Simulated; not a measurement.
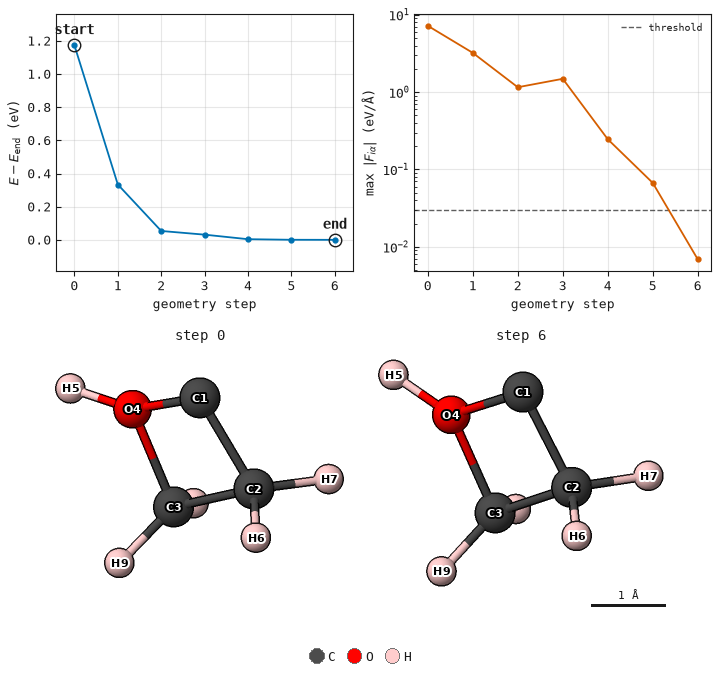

First and last geometry of a relaxation of C₃H₅O (charge +1), with the history of the run. The picture is a ball-and-stick view, seen at a tilt.



Computed with RKS PBE-D4/def2-SVP.

Input file:
```yaml
crystal:
  periodic: [false, false, false]
  atoms:
    - {symbol: C, position_ang: [-0.621137, 0.365079, -0.858004]}
    - {symbol: C, position_ang: [0.645324, 0.418255, -0.125038]}
    - {symbol: C, position_ang: [-0.050042, -0.625370, 0.765653]}
    - {symbol: O, position_ang: [-1.232951, -0.486846, -0.159407]}
    - {symbol: H, position_ang: [-2.057888, -0.945036, 0.065180]}
    - {symbol: H, position_ang: [0.871733, 1.390912, 0.322761]}
    - {symbol: H, position_ang: [1.517007, 0.088375, -0.698861]}
    - {symbol: H, position_ang: [0.304123, -1.652564, 0.722636]}
    - {symbol: H, position_ang: [-0.355353, -0.323572, 1.764713]}
basis:
  gaussian: {orbitals: def2-SVP}
total_charge: 1
hamiltonian: {xc: pbe, dispersion: d4}
relax: {f_tol: 0.03, max_steps: 250}
```

Command:
```bash
dft run in.yaml --threads 2 --pin off --events-out ev --progress --plain --max-ram 4352MiB
```

> What do the curves and the structures tell?

It converged. The atom that moves furthest after the best rigid fit is H5 (0.20 Å). By element the largest moves are H 0.20 Å, C 0.13 Å, O 0.09 Å. Some distances before and after: C1–O4 1.260 → 1.422 Å, C1–C2 1.464 → 1.504 Å, O4–H5 0.970 → 0.998 Å, C2–H6 1.094 → 1.115 Å. Bond angles that change, for instance: C1–O4–H5 149.4° → 127.7°, C3–O4–H5 118.8° → 136.0°, C2–C1–O4 99.6° → 87.8°. After 6 geometry steps the energy has fallen by 1.173 eV. Largest force component: 7.2 eV/Å at the start, 0.0069 eV/Å at the end. Cost: 8.5 s on 2 threads of Arm Neoverse V1, on a shared host.
